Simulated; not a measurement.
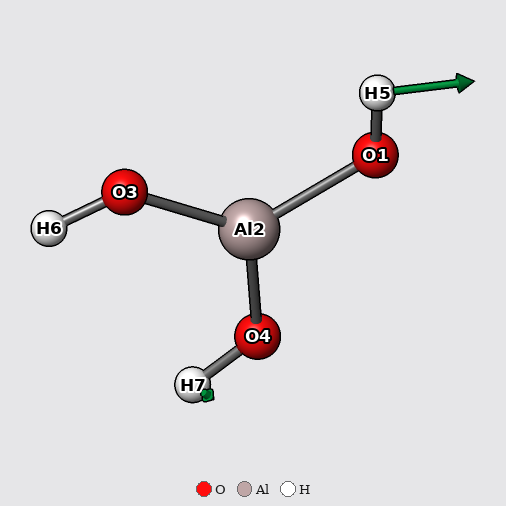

The arrows show one normal mode. Harmonic vibrations computed with RKS PBE0-D4/def2-TZVP at a stationary point of the same level.

> What kind of motion is it?

Mostly Al–O–H bending.

> Estimate its harmonic wavenumber.

657 cm⁻¹; it is mode 9 of 15 counted from the lowest.

Run time: the PBE0-D4/def2-TZVP vibrational analysis behind this (7 atoms in its input) took 32 s of wall time on 4 threads of AMD EPYC 7R13. The host was shared, so the time is rough. The program was a development build.
